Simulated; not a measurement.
Run report: GaNH3Cl, molecular dynamics (part 1 of 5)

- system: GaNH3Cl
- method: RKS B3LYP/def2-SVP

It belongs to a series of runs on one base structure; here: dynamics from the start. Figures and captions count atoms from 1; the log counts them from 0 in places.

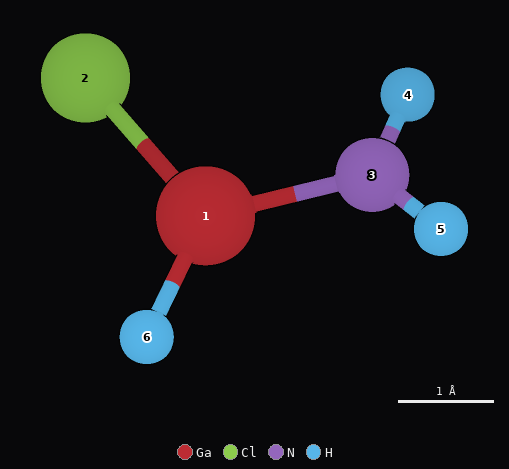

Fig. 1: The starting structure (ball-and-stick view, seen at a tilt; atoms are numbered from 1 in the order of the input). Sticks mark near contacts. Bond lengths as drawn: Cl–Ga 2.17 Å, Ga–H 1.55 Å, Ga–N 1.81 Å and H–N 1.01 Å.

Input
```yaml
crystal:
  periodic: [false, false, false]
  atoms:
    - { symbol: Ga, position_ang: [0.006001, 0.050515, -0.062673] }
    - { symbol: Cl, position_ang: [0.072245, -0.592494, 2.009736] }
    - { symbol: "N", position_ang: [1.609331, 0.027458, -0.898008] }
    - { symbol: H, position_ang: [2.470307, -0.262012, -0.445974] }
    - { symbol: H, position_ang: [1.752577, 0.295494, -1.865656] }
    - { symbol: H, position_ang: [-1.337961, 0.481039, -0.707425] }
basis:
  gaussian: { orbitals: def2-SVP }
hamiltonian:
  xc: b3lyp
md:
  timestep: 0.5
  n_steps: 250
  ensemble: nvt_langevin
  temperature: 400.0
  initial_velocities: maxwell_boltzmann
  seed: 468644
  friction: 0.005
```

Hardware: 2 threads of Arm Neoverse V1, 24 GiB of memory available, shared host.

Command:
```bash
dft run input.yaml --threads 2 --pin off --max-ram 3072MiB --backend cpu --events-out ev --progress --plain --runs-dir out
```

The program's output
```
Engine: dft, aarch64-unknown-linux-gnu
Functional definition: B3LYP
  parameter a0 = 0.2
  parameter ax = 0.72
  parameter ac = 0.81
  exchange = (1 - a0 - ax)*slater_x + ax*b88_x + a0*exact_x
  correlation = (1 - ac)*vwn_rpa_c + ac*lyp_c
829 factors; integrals over basis functions are off by at most 4.4e-4 eV
mean field evaluation 1: about -66424.0360 eV, gradient 6.2e1 eV
mean field evaluation 2: about -66393.1017 eV, gradient 1.2e2 eV
mean field evaluation 4: about -66431.3745 eV, gradient 7.8e0 eV
mean field evaluation 8: about -66431.4869 eV, gradient 4.1e-1 eV
mean field evaluation 16: about -66431.4872 eV, gradient 3.8e-5 eV
mean field -66431.48720477 eV, -2441.3121258959 hartree, gradient 3.8e-5 eV, S^2 0.000000; 0 other end points of the search recorded, 0 dependent functions left out
the calculation of the forces begins
reference -66431.48743079 eV, -2441.3121342022 hartree; 29, 29 occupied and 50, 50 virtual orbitals, 829 factors
md step     0: t =     0.00 fs  T =   333.3 K  F+E_penalty+E_count = -66431.48720477 eV  E_kin = 0.258520 eV  (26 SCF iters)
these checks for a lower state are left out or cut short: starts, cluster_reference, orbital_swaps, neighbouring_geometries, increment
829 factors; integrals over basis functions are off by at most 4.4e-4 eV
mean field -66431.48380270 eV, -2441.3120008724 hartree, gradient 2.6e-5 eV, S^2 0.000000; 0 other end points of the search recorded, 0 dependent functions left out
the calculation of the forces begins
reference -66431.48402829 eV, -2441.3120091624 hartree; 29, 29 occupied and 50, 50 virtual orbitals, 829 factors
md step     1: t =     0.50 fs  T =   324.3 K  F+E_penalty+E_count = -66431.48380270 eV  E_kin = 0.251505 eV  (29 SCF iters)
[... from here on the SCF iterations and repeated set-up lines of each step are left out, up to the last step ...]
md step     2: t =     1.00 fs  T =   288.3 K  F+E_penalty+E_count = -66431.47523082 eV  E_kin = 0.223606 eV  (29 SCF iters)
md step     3: t =     1.50 fs  T =   273.4 K  F+E_penalty+E_count = -66431.46472841 eV  E_kin = 0.212072 eV  (24 SCF iters)
md step     4: t =     2.00 fs  T =   265.0 K  F+E_penalty+E_count = -66431.45530325 eV  E_kin = 0.205529 eV  (25 SCF iters)
md step     5: t =     2.50 fs  T =   250.0 K  F+E_penalty+E_count = -66431.44993069 eV  E_kin = 0.193912 eV  (24 SCF iters)
md step     6: t =     3.00 fs  T =   242.5 K  F+E_penalty+E_count = -66431.44921867 eV  E_kin = 0.188077 eV  (24 SCF iters)
md step     7: t =     3.50 fs  T =   242.9 K  F+E_penalty+E_count = -66431.45120999 eV  E_kin = 0.188422 eV  (23 SCF iters)
md step     8: t =     4.00 fs  T =   229.6 K  F+E_penalty+E_count = -66431.45289784 eV  E_kin = 0.178084 eV  (24 SCF iters)
md step     9: t =     4.50 fs  T =   225.9 K  F+E_penalty+E_count = -66431.45299523 eV  E_kin = 0.175195 eV  (23 SCF iters)
md step    10: t =     5.00 fs  T =   233.9 K  F+E_penalty+E_count = -66431.45191427 eV  E_kin = 0.181380 eV  (24 SCF iters)
md step    11: t =     5.50 fs  T =   228.3 K  F+E_penalty+E_count = -66431.44960930 eV  E_kin = 0.177097 eV  (24 SCF iters)
md step    12: t =     6.00 fs  T =   227.8 K  F+E_penalty+E_count = -66431.44664790 eV  E_kin = 0.176655 eV  (23 SCF iters)
md step    13: t =     6.50 fs  T =   230.2 K  F+E_penalty+E_count = -66431.44323481 eV  E_kin = 0.178507 eV  (24 SCF iters)
md step    14: t =     7.00 fs  T =   217.7 K  F+E_penalty+E_count = -66431.43997641 eV  E_kin = 0.168821 eV  (24 SCF iters)
md step    15: t =     7.50 fs  T =   204.5 K  F+E_penalty+E_count = -66431.43729792 eV  E_kin = 0.158632 eV  (23 SCF iters)
md step    16: t =     8.00 fs  T =   206.9 K  F+E_penalty+E_count = -66431.43510875 eV  E_kin = 0.160450 eV  (23 SCF iters)
md step    17: t =     8.50 fs  T =   197.7 K  F+E_penalty+E_count = -66431.43258970 eV  E_kin = 0.153342 eV  (24 SCF iters)
md step    18: t =     9.00 fs  T =   186.4 K  F+E_penalty+E_count = -66431.42855451 eV  E_kin = 0.144577 eV  (23 SCF iters)
md step    19: t =     9.50 fs  T =   182.2 K  F+E_penalty+E_count = -66431.42249082 eV  E_kin = 0.141301 eV  (24 SCF iters)
md step    20: t =    10.00 fs  T =   159.1 K  F+E_penalty+E_count = -66431.41534804 eV  E_kin = 0.123395 eV  (24 SCF iters)
md step    21: t =    10.50 fs  T =   156.4 K  F+E_penalty+E_count = -66431.40906018 eV  E_kin = 0.121333 eV  (27 SCF iters)
md step    22: t =    11.00 fs  T =   143.6 K  F+E_penalty+E_count = -66431.40488472 eV  E_kin = 0.111370 eV  (24 SCF iters)
md step    23: t =    11.50 fs  T =   146.5 K  F+E_penalty+E_count = -66431.40398616 eV  E_kin = 0.113586 eV  (23 SCF iters)
md step    24: t =    12.00 fs  T =   132.7 K  F+E_penalty+E_count = -66431.40593178 eV  E_kin = 0.102951 eV  (24 SCF iters)
md step    25: t =    12.50 fs  T =   124.6 K  F+E_penalty+E_count = -66431.40945642 eV  E_kin = 0.096650 eV  (24 SCF iters)
md step    26: t =    13.00 fs  T =   126.7 K  F+E_penalty+E_count = -66431.41385369 eV  E_kin = 0.098262 eV  (23 SCF iters)
md step    27: t =    13.50 fs  T =   130.5 K  F+E_penalty+E_count = -66431.41800260 eV  E_kin = 0.101232 eV  (24 SCF iters)
md step    28: t =    14.00 fs  T =   128.9 K  F+E_penalty+E_count = -66431.42068646 eV  E_kin = 0.099933 eV  (23 SCF iters)
md step    29: t =    14.50 fs  T =   134.5 K  F+E_penalty+E_count = -66431.42150576 eV  E_kin = 0.104326 eV  (24 SCF iters)
md step    30: t =    15.00 fs  T =   128.1 K  F+E_penalty+E_count = -66431.42073347 eV  E_kin = 0.099382 eV  (24 SCF iters)
md step    31: t =    15.50 fs  T =   110.0 K  F+E_penalty+E_count = -66431.41923060 eV  E_kin = 0.085308 eV  (24 SCF iters)
md step    32: t =    16.00 fs  T =   110.0 K  F+E_penalty+E_count = -66431.41881667 eV  E_kin = 0.085306 eV  (22 SCF iters)
md step    33: t =    16.50 fs  T =   122.2 K  F+E_penalty+E_count = -66431.41974690 eV  E_kin = 0.094773 eV  (24 SCF iters)
md step    34: t =    17.00 fs  T =   127.3 K  F+E_penalty+E_count = -66431.42207450 eV  E_kin = 0.098758 eV  (23 SCF iters)
md step    35: t =    17.50 fs  T =   119.9 K  F+E_penalty+E_count = -66431.42477726 eV  E_kin = 0.092961 eV  (24 SCF iters)
md step    36: t =    18.00 fs  T =   128.7 K  F+E_penalty+E_count = -66431.42646419 eV  E_kin = 0.099789 eV  (23 SCF iters)
md step    37: t =    18.50 fs  T =   134.7 K  F+E_penalty+E_count = -66431.42659759 eV  E_kin = 0.104457 eV  (24 SCF iters)
md step    38: t =    19.00 fs  T =   127.1 K  F+E_penalty+E_count = -66431.42546396 eV  E_kin = 0.098564 eV  (23 SCF iters)
md step    39: t =    19.50 fs  T =   132.9 K  F+E_penalty+E_count = -66431.42407936 eV  E_kin = 0.103055 eV  (24 SCF iters)
md step    40: t =    20.00 fs  T =   139.7 K  F+E_penalty+E_count = -66431.42273561 eV  E_kin = 0.108333 eV  (24 SCF iters)
md step    41: t =    20.50 fs  T =   139.2 K  F+E_penalty+E_count = -66431.42206387 eV  E_kin = 0.107936 eV  (24 SCF iters)
md step    42: t =    21.00 fs  T =   156.6 K  F+E_penalty+E_count = -66431.42388793 eV  E_kin = 0.121450 eV  (23 SCF iters)
md step    43: t =    21.50 fs  T =   161.1 K  F+E_penalty+E_count = -66431.42927093 eV  E_kin = 0.124957 eV  (23 SCF iters)
md step    44: t =    22.00 fs  T =   171.9 K  F+E_penalty+E_count = -66431.43726266 eV  E_kin = 0.133343 eV  (27 SCF iters)
md step    45: t =    22.50 fs  T =   181.6 K  F+E_penalty+E_count = -66431.44556676 eV  E_kin = 0.140829 eV  (24 SCF iters)
md step    46: t =    23.00 fs  T =   183.4 K  F+E_penalty+E_count = -66431.45214541 eV  E_kin = 0.142248 eV  (29 SCF iters)
md step    47: t =    23.50 fs  T =   183.9 K  F+E_penalty+E_count = -66431.45559524 eV  E_kin = 0.142648 eV  (28 SCF iters)
md step    48: t =    24.00 fs  T =   187.8 K  F+E_penalty+E_count = -66431.45536811 eV  E_kin = 0.145648 eV  (28 SCF iters)
md step    49: t =    24.50 fs  T =   184.5 K  F+E_penalty+E_count = -66431.45179450 eV  E_kin = 0.143101 eV  (28 SCF iters)
md step    50: t =    25.00 fs  T =   160.2 K  F+E_penalty+E_count = -66431.44619258 eV  E_kin = 0.124245 eV  (24 SCF iters)
md step    51: t =    25.50 fs  T =   155.7 K  F+E_penalty+E_count = -66431.44059301 eV  E_kin = 0.120773 eV  (24 SCF iters)
md step    52: t =    26.00 fs  T =   169.6 K  F+E_penalty+E_count = -66431.43603483 eV  E_kin = 0.131542 eV  (23 SCF iters)
md step    53: t =    26.50 fs  T =   156.4 K  F+E_penalty+E_count = -66431.43311433 eV  E_kin = 0.121335 eV  (23 SCF iters)
md step    54: t =    27.00 fs  T =   150.0 K  F+E_penalty+E_count = -66431.43111730 eV  E_kin = 0.116308 eV  (24 SCF iters)
md step    55: t =    27.50 fs  T =   141.7 K  F+E_penalty+E_count = -66431.42904913 eV  E_kin = 0.109892 eV  (24 SCF iters)
md step    56: t =    28.00 fs  T =   139.5 K  F+E_penalty+E_count = -66431.42692285 eV  E_kin = 0.108170 eV  (24 SCF iters)
md step    57: t =    28.50 fs  T =   150.0 K  F+E_penalty+E_count = -66431.42465108 eV  E_kin = 0.116363 eV  (24 SCF iters)
md step    58: t =    29.00 fs  T =   134.9 K  F+E_penalty+E_count = -66431.42253421 eV  E_kin = 0.104623 eV  (24 SCF iters)
md step    59: t =    29.50 fs  T =   142.3 K  F+E_penalty+E_count = -66431.42148358 eV  E_kin = 0.110399 eV  (23 SCF iters)
md step    60: t =    30.00 fs  T =   150.4 K  F+E_penalty+E_count = -66431.42266909 eV  E_kin = 0.116651 eV  (24 SCF iters)
md step    61: t =    30.50 fs  T =   146.7 K  F+E_penalty+E_count = -66431.42713600 eV  E_kin = 0.113757 eV  (24 SCF iters)
md step    62: t =    31.00 fs  T =   148.1 K  F+E_penalty+E_count = -66431.43337974 eV  E_kin = 0.114829 eV  (23 SCF iters)
md step    63: t =    31.50 fs  T =   168.1 K  F+E_penalty+E_count = -66431.43871585 eV  E_kin = 0.130373 eV  (23 SCF iters)
md step    64: t =    32.00 fs  T =   165.9 K  F+E_penalty+E_count = -66431.44211301 eV  E_kin = 0.128646 eV  (24 SCF iters)
md step    65: t =    32.50 fs  T =   175.8 K  F+E_penalty+E_count = -66431.44281272 eV  E_kin = 0.136309 eV  (24 SCF iters)
md step    66: t =    33.00 fs  T =   173.5 K  F+E_penalty+E_count = -66431.44000697 eV  E_kin = 0.134568 eV  (27 SCF iters)
md step    67: t =    33.50 fs  T =   164.5 K  F+E_penalty+E_count = -66431.43456667 eV  E_kin = 0.127613 eV  (23 SCF iters)
md step    68: t =    34.00 fs  T =   167.0 K  F+E_penalty+E_count = -66431.42829415 eV  E_kin = 0.129511 eV  (24 SCF iters)
md step    69: t =    34.50 fs  T =   169.1 K  F+E_penalty+E_count = -66431.42224966 eV  E_kin = 0.131177 eV  (23 SCF iters)
md step    70: t =    35.00 fs  T =   159.3 K  F+E_penalty+E_count = -66431.41770852 eV  E_kin = 0.123571 eV  (24 SCF iters)
md step    71: t =    35.50 fs  T =   158.1 K  F+E_penalty+E_count = -66431.41559782 eV  E_kin = 0.122588 eV  (23 SCF iters)
md step    72: t =    36.00 fs  T =   162.8 K  F+E_penalty+E_count = -66431.41632056 eV  E_kin = 0.126250 eV  (24 SCF iters)
md step    73: t =    36.50 fs  T =   181.1 K  F+E_penalty+E_count = -66431.41835799 eV  E_kin = 0.140471 eV  (24 SCF iters)
md step    74: t =    37.00 fs  T =   182.1 K  F+E_penalty+E_count = -66431.42058384 eV  E_kin = 0.141258 eV  (24 SCF iters)
md step    75: t =    37.50 fs  T =   198.9 K  F+E_penalty+E_count = -66431.42346071 eV  E_kin = 0.154257 eV  (24 SCF iters)
md step    76: t =    38.00 fs  T =   202.2 K  F+E_penalty+E_count = -66431.42677892 eV  E_kin = 0.156803 eV  (23 SCF iters)
md step    77: t =    38.50 fs  T =   204.3 K  F+E_penalty+E_count = -66431.43070640 eV  E_kin = 0.158417 eV  (23 SCF iters)
md step    78: t =    39.00 fs  T =   215.4 K  F+E_penalty+E_count = -66431.43528759 eV  E_kin = 0.167022 eV  (23 SCF iters)
md step    79: t =    39.50 fs  T =   228.2 K  F+E_penalty+E_count = -66431.44115644 eV  E_kin = 0.176970 eV  (24 SCF iters)
md step    80: t =    40.00 fs  T =   235.4 K  F+E_penalty+E_count = -66431.44783577 eV  E_kin = 0.182569 eV  (23 SCF iters)
md step    81: t =    40.50 fs  T =   261.2 K  F+E_penalty+E_count = -66431.45376683 eV  E_kin = 0.202610 eV  (30 SCF iters)
md step    82: t =    41.00 fs  T =   271.2 K  F+E_penalty+E_count = -66431.45673942 eV  E_kin = 0.210324 eV  (29 SCF iters)
md step    83: t =    41.50 fs  T =   271.1 K  F+E_penalty+E_count = -66431.45528636 eV  E_kin = 0.210266 eV  (29 SCF iters)
md step    84: t =    42.00 fs  T =   267.9 K  F+E_penalty+E_count = -66431.44876761 eV  E_kin = 0.207775 eV  (28 SCF iters)
md step    85: t =    42.50 fs  T =   266.3 K  F+E_penalty+E_count = -66431.43869812 eV  E_kin = 0.206519 eV  (28 SCF iters)
md step    86: t =    43.00 fs  T =   258.7 K  F+E_penalty+E_count = -66431.42766869 eV  E_kin = 0.200640 eV  (24 SCF iters)
md step    87: t =    43.50 fs  T =   270.7 K  F+E_penalty+E_count = -66431.41724041 eV  E_kin = 0.209933 eV  (24 SCF iters)
md step    88: t =    44.00 fs  T =   280.3 K  F+E_penalty+E_count = -66431.40892043 eV  E_kin = 0.217355 eV  (28 SCF iters)
md step    89: t =    44.50 fs  T =   288.3 K  F+E_penalty+E_count = -66431.40420801 eV  E_kin = 0.223631 eV  (24 SCF iters)
md step    90: t =    45.00 fs  T =   273.4 K  F+E_penalty+E_count = -66431.40278319 eV  E_kin = 0.212053 eV  (23 SCF iters)
md step    91: t =    45.50 fs  T =   275.3 K  F+E_penalty+E_count = -66431.40435261 eV  E_kin = 0.213528 eV  (23 SCF iters)
md step    92: t =    46.00 fs  T =   270.2 K  F+E_penalty+E_count = -66431.40679761 eV  E_kin = 0.209586 eV  (23 SCF iters)
md step    93: t =    46.50 fs  T =   274.7 K  F+E_penalty+E_count = -66431.40818149 eV  E_kin = 0.213058 eV  (24 SCF iters)
md step    94: t =    47.00 fs  T =   288.2 K  F+E_penalty+E_count = -66431.40916314 eV  E_kin = 0.223524 eV  (25 SCF iters)
md step    95: t =    47.50 fs  T =   275.7 K  F+E_penalty+E_count = -66431.41075450 eV  E_kin = 0.213822 eV  (25 SCF iters)
md step    96: t =    48.00 fs  T =   252.2 K  F+E_penalty+E_count = -66431.41226018 eV  E_kin = 0.195616 eV  (24 SCF iters)
md step    97: t =    48.50 fs  T =   248.3 K  F+E_penalty+E_count = -66431.41374102 eV  E_kin = 0.192554 eV  (24 SCF iters)
md step    98: t =    49.00 fs  T =   236.9 K  F+E_penalty+E_count = -66431.41424284 eV  E_kin = 0.183760 eV  (27 SCF iters)
md step    99: t =    49.50 fs  T =   228.6 K  F+E_penalty+E_count = -66431.41120585 eV  E_kin = 0.177310 eV  (27 SCF iters)
md step   100: t =    50.00 fs  T =   221.9 K  F+E_penalty+E_count = -66431.40426912 eV  E_kin = 0.172067 eV  (26 SCF iters)
md step   101: t =    50.50 fs  T =   215.7 K  F+E_penalty+E_count = -66431.39384154 eV  E_kin = 0.167250 eV  (26 SCF iters)
md step   102: t =    51.00 fs  T =   200.0 K  F+E_penalty+E_count = -66431.38058923 eV  E_kin = 0.155125 eV  (23 SCF iters)
md step   103: t =    51.50 fs  T =   176.4 K  F+E_penalty+E_count = -66431.36623382 eV  E_kin = 0.136778 eV  (23 SCF iters)
md step   104: t =    52.00 fs  T =   145.9 K  F+E_penalty+E_count = -66431.35409432 eV  E_kin = 0.113122 eV  (23 SCF iters)
md step   105: t =    52.50 fs  T =   136.4 K  F+E_penalty+E_count = -66431.34629019 eV  E_kin = 0.105760 eV  (23 SCF iters)
md step   106: t =    53.00 fs  T =   143.5 K  F+E_penalty+E_count = -66431.34304108 eV  E_kin = 0.111270 eV  (23 SCF iters)
md step   107: t =    53.50 fs  T =   134.7 K  F+E_penalty+E_count = -66431.34460413 eV  E_kin = 0.104495 eV  (24 SCF iters)
md step   108: t =    54.00 fs  T =   140.3 K  F+E_penalty+E_count = -66431.35095916 eV  E_kin = 0.108807 eV  (24 SCF iters)
md step   109: t =    54.50 fs  T =   144.9 K  F+E_penalty+E_count = -66431.36053834 eV  E_kin = 0.112405 eV  (24 SCF iters)
md step   110: t =    55.00 fs  T =   173.8 K  F+E_penalty+E_count = -66431.37122202 eV  E_kin = 0.134817 eV  (23 SCF iters)
md step   111: t =    55.50 fs  T =   204.9 K  F+E_penalty+E_count = -66431.38304455 eV  E_kin = 0.158908 eV  (23 SCF iters)
md step   112: t =    56.00 fs  T =   228.9 K  F+E_penalty+E_count = -66431.39492765 eV  E_kin = 0.177498 eV  (27 SCF iters)
md step   113: t =    56.50 fs  T =   243.4 K  F+E_penalty+E_count = -66431.40468681 eV  E_kin = 0.188768 eV  (26 SCF iters)
md step   114: t =    57.00 fs  T =   262.1 K  F+E_penalty+E_count = -66431.41247482 eV  E_kin = 0.203288 eV  (26 SCF iters)
md step   115: t =    57.50 fs  T =   267.1 K  F+E_penalty+E_count = -66431.41896826 eV  E_kin = 0.207140 eV  (27 SCF iters)
md step   116: t =    58.00 fs  T =   275.8 K  F+E_penalty+E_count = -66431.42297963 eV  E_kin = 0.213913 eV  (26 SCF iters)
md step   117: t =    58.50 fs  T =   280.7 K  F+E_penalty+E_count = -66431.42245396 eV  E_kin = 0.217715 eV  (26 SCF iters)
md step   118: t =    59.00 fs  T =   278.9 K  F+E_penalty+E_count = -66431.41662444 eV  E_kin = 0.216318 eV  (26 SCF iters)
md step   119: t =    59.50 fs  T =   259.4 K  F+E_penalty+E_count = -66431.40696845 eV  E_kin = 0.201183 eV  (29 SCF iters)
md step   120: t =    60.00 fs  T =   239.2 K  F+E_penalty+E_count = -66431.39594135 eV  E_kin = 0.185518 eV  (24 SCF iters)
md step   121: t =    60.50 fs  T =   231.4 K  F+E_penalty+E_count = -66431.38510917 eV  E_kin = 0.179462 eV  (23 SCF iters)
md step   122: t =    61.00 fs  T =   207.6 K  F+E_penalty+E_count = -66431.37515945 eV  E_kin = 0.160972 eV  (24 SCF iters)
md step   123: t =    61.50 fs  T =   193.7 K  F+E_penalty+E_count = -66431.36820896 eV  E_kin = 0.150237 eV  (24 SCF iters)
md step   124: t =    62.00 fs  T =   200.3 K  F+E_penalty+E_count = -66431.36727867 eV  E_kin = 0.155337 eV  (22 SCF iters)
md step   125: t =    62.50 fs  T =   213.0 K  F+E_penalty+E_count = -66431.37210765 eV  E_kin = 0.165193 eV  (24 SCF iters)
md step   126: t =    63.00 fs  T =   222.7 K  F+E_penalty+E_count = -66431.38003084 eV  E_kin = 0.172755 eV  (24 SCF iters)
md step   127: t =    63.50 fs  T =   237.0 K  F+E_penalty+E_count = -66431.38815661 eV  E_kin = 0.183810 eV  (24 SCF iters)
md step   128: t =    64.00 fs  T =   262.1 K  F+E_penalty+E_count = -66431.39424732 eV  E_kin = 0.203259 eV  (28 SCF iters)
md step   129: t =    64.50 fs  T =   259.3 K  F+E_penalty+E_count = -66431.39699742 eV  E_kin = 0.201123 eV  (28 SCF iters)
md step   130: t =    65.00 fs  T =   269.9 K  F+E_penalty+E_count = -66431.39807071 eV  E_kin = 0.209344 eV  (29 SCF iters)
md step   131: t =    65.50 fs  T =   269.1 K  F+E_penalty+E_count = -66431.39836451 eV  E_kin = 0.208702 eV  (30 SCF iters)
md step   132: t =    66.00 fs  T =   276.3 K  F+E_penalty+E_count = -66431.39871448 eV  E_kin = 0.214287 eV  (30 SCF iters)
md step   133: t =    66.50 fs  T =   277.7 K  F+E_penalty+E_count = -66431.39962802 eV  E_kin = 0.215370 eV  (28 SCF iters)
md step   134: t =    67.00 fs  T =   291.1 K  F+E_penalty+E_count = -66431.39941777 eV  E_kin = 0.225793 eV  (30 SCF iters)
md step   135: t =    67.50 fs  T =   284.5 K  F+E_penalty+E_count = -66431.39557365 eV  E_kin = 0.220675 eV  (29 SCF iters)
md step   136: t =    68.00 fs  T =   257.9 K  F+E_penalty+E_count = -66431.38559972 eV  E_kin = 0.200000 eV  (30 SCF iters)
md step   137: t =    68.50 fs  T =   254.2 K  F+E_penalty+E_count = -66431.37002884 eV  E_kin = 0.197174 eV  (30 SCF iters)
md step   138: t =    69.00 fs  T =   237.5 K  F+E_penalty+E_count = -66431.35128951 eV  E_kin = 0.184190 eV  (29 SCF iters)
md step   139: t =    69.50 fs  T =   215.4 K  F+E_penalty+E_count = -66431.33280659 eV  E_kin = 0.167062 eV  (30 SCF iters)
md step   140: t =    70.00 fs  T =   191.6 K  F+E_penalty+E_count = -66431.31789928 eV  E_kin = 0.148625 eV  (24 SCF iters)
```

The B3LYP/def2-SVP dynamics run behind this (6 atoms in its input) took 6.2 min of wall time on 2 threads of Arm Neoverse V1. The machine was shared, and the program was a development build.
